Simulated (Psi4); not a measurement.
# OsO4 (osmium tetroxide) at wB97X-D/def2-SV(P) (core potential, sweep point 1)

What is the vertical singlet–triplet gap of OsO4 (osmium tetroxide) at wB97X-D/def2-SV(P) (core potential, sweep point 1)? 

The calculation is run with Psi4 1.11.

**1. The system as given**

The species is OsO4 (5 atoms), meant as a singlet with charge 0. As SMILES, `[O]=[Os](=[O])(=[O])=[O]`. The shape is that of a PBE0-D4/def2-TZVP optimisation.

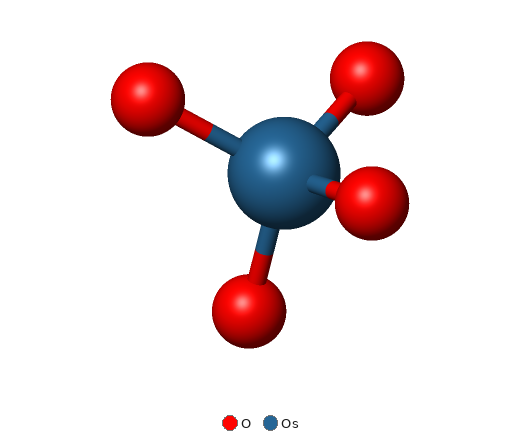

Viewed from a chosen angle; oxygen red, osmium blue.

**2. A single-point energy at wB97X-D/def2-SV(P) (core potential, sweep point 1)**

o4os.inp

```
memory 1.6 GB

molecule system {
  0 1
  O     -0.891820    -0.135090     1.429830
  Os     0.000000     0.000000     0.000000
  O      1.432030    -0.887020     0.143110
  O     -0.909910    -0.603230    -1.290800
  O      0.369690     1.625340    -0.282130
  symmetry c1
}

set globals {
  puream               true
  scf_type             pk
  dft_radial_points    99
  dft_spherical_points 590
}

energy('wb97x-d/def2-SV(P)')
```

On the command line:

```bash
$ psi4 -i o4os.inp -o o4os.out -n 1
```

o4os.out:

```text
[...]
    !!!  WARNING: ECP capability is in beta. Please check occupations closely.  !!!
[...]
  Running in c1 symmetry.
[...]
  Nuclear repulsion =  233.872237542122008
[...]
  Multiplicity = 1
[...]
  Nalpha       = 24
  Nbeta        = 24
[...]
    Number of basis functions: 81
[...]
   @RKS iter   1:  -389.58496966973877    3.12526e-01   2.40946e-02 ADIIS/DIIS
[...]
   @RKS iter  12:  -391.18303211003240   -1.02659e-08   3.73439e-07 DIIS
[...]
    Orbital Energies [Eh]
    ---------------------
    Doubly Occupied:
       1A    -19.360547     2A    -19.360419     3A    -19.360419
       4A    -19.360418     5A     -3.839972     6A     -2.267713
       7A     -2.267712     8A     -2.267712     9A     -1.132740
      10A     -1.107464    11A     -1.107463    12A     -1.107463
      13A     -0.657987    14A     -0.657987    15A     -0.642239
      16A     -0.642239    17A     -0.642238    18A     -0.540667
      19A     -0.488323    20A     -0.488323    21A     -0.488322
      22A     -0.457387    23A     -0.457387    24A     -0.457386
[...]
  @RKS Final Energy:  -391.18303211003240
   => Energetics <=
    Nuclear Repulsion Energy =            233.8722375421220079
    One-Electron Energy =               -1031.2913037578832700
    Two-Electron Energy =                 436.5646471060417184
    DFT Exchange-Correlation Energy =     -30.3279085552610397
    Empirical Dispersion Energy =          -0.0007044450517663
    VV10 Nonlocal Energy =                  0.0000000000000000
    Total Energy =                       -391.1830321100323999
[...]
 Multipole Moments:
 ------------------------------------------------------------------------------------
     Multipole            Electronic (a.u.)      Nuclear  (a.u.)        Total (a.u.)
 ------------------------------------------------------------------------------------
 L = 1.  Multiply by 2.5417464519 to convert [e a0] to [Debye]
 Dipole X            :          0.0000889           -0.0000945           -0.0000056
 Dipole Y            :         -0.0000077            0.0000000           -0.0000077
 Dipole Z            :         -0.0001088            0.0000945           -0.0000144
 Magnitude           :                                                    0.0000172
[...]
```

It took 13 s on 1 thread of Intel Xeon at 2.70GHz, shared host; peak memory 0.86 GiB.

**3. The triplet**

input.in

```
memory 1.6 GB

molecule geom {
  0 3
  O     -0.891820    -0.135090     1.429830
  Os     0.000000     0.000000     0.000000
  O      1.432030    -0.887020     0.143110
  O     -0.909910    -0.603230    -1.290800
  O      0.369690     1.625340    -0.282130
  symmetry c1
}

set reference uks
set puream true
set scf_type pk
set dft_radial_points 99
set dft_spherical_points 590
set maxiter 100

energy('wb97x-d/def2-SV(P)')
print_variables()
```

On the command line:

```bash
$ psi4 input.in input.out -n 1
```

input.out:

```text
[...]
    !!!  WARNING: ECP capability is in beta. Please check occupations closely.  !!!
[...]
  Running in c1 symmetry.
[...]
  Nuclear repulsion =  233.872237542122008
[...]
  Multiplicity = 3
[...]
  Nalpha       = 25
  Nbeta        = 23
[...]
    Number of basis functions: 81
[...]
   @UKS iter   1:  -389.87754594327163    1.99494e-02   2.05879e-02 ADIIS/DIIS
[...]
   @UKS iter  30:  -391.06436330041834   -2.90270e-07   8.78618e-07 DIIS
[...]
   @S^2 Observed:                2.021395446E+00
[...]
    Orbital Energies [Eh]
    ---------------------
    Alpha Occupied:
       1A    -19.388749     2A    -19.388662     3A    -19.335902
       4A    -19.335794     5A     -3.792848     6A     -2.232210
       7A     -2.229173     8A     -2.221307     9A     -1.163105
      10A     -1.145972    11A     -1.095097    12A     -1.083896
      13A     -0.682562    14A     -0.649488    15A     -0.643606
      16A     -0.636983    17A     -0.624261    18A     -0.559741
      19A     -0.545659    20A     -0.506371    21A     -0.500657
      22A     -0.468716    23A     -0.466516    24A     -0.457495
      25A     -0.326803
    Alpha Virtual:
[...]
  @UKS Final Energy:  -391.06436330041834
   => Energetics <=
    Nuclear Repulsion Energy =            233.8722375421220079
    One-Electron Energy =               -1031.7636297902499791
    Two-Electron Energy =                 437.2277949268205930
    DFT Exchange-Correlation Energy =     -30.4000615340591445
    Empirical Dispersion Energy =          -0.0007044450517663
    VV10 Nonlocal Energy =                  0.0000000000000000
    Total Energy =                       -391.0643633004183357
[...]
 Multipole Moments:
 ------------------------------------------------------------------------------------
     Multipole            Electronic (a.u.)      Nuclear  (a.u.)        Total (a.u.)
 ------------------------------------------------------------------------------------
 L = 1.  Multiply by 2.5417464519 to convert [e a0] to [Debye]
 Dipole X            :          0.4294610           -0.0000945            0.4293665
 Dipole Y            :          0.1756504            0.0000000            0.1756504
 Dipole Z            :         -0.0329217            0.0000945           -0.0328272
 Magnitude           :                                                    0.4650659
[...]
```

Wall time 33 s (1 thread of Intel Xeon at 2.70GHz, shared host); peak memory 0.85 GiB.

**4. Summary of results**

At wB97X-D/def2-SV(P) (core potential, sweep point 1):

| quantity | value |
| --- | --- |
| singlet: total energy | -391.18303 Eh |
| singlet: dipole moment | 0.00 D |
| singlet: HOMO energy | -12.45 eV |
| singlet: LUMO energy | -2.84 eV |
| singlet: HOMO–LUMO gap | 9.60 eV |
| singlet: dispersion energy | -1.85 kJ/mol |
| triplet: total energy | -391.06436 Eh |
| triplet: dipole moment | 1.18 D |
| triplet: HOMO energy (highest over α and β) | -8.89 eV |
| triplet: LUMO energy (lowest over α and β) | -5.75 eV |
| triplet: dispersion energy | -1.85 kJ/mol |
| triplet: ⟨S²⟩ | 2.021 |
| vertical energy of the triplet above the singlet | 3.229 eV |

What this shows: At this shape the triplet lies 3.23 eV (312 kJ/mol) above the singlet.
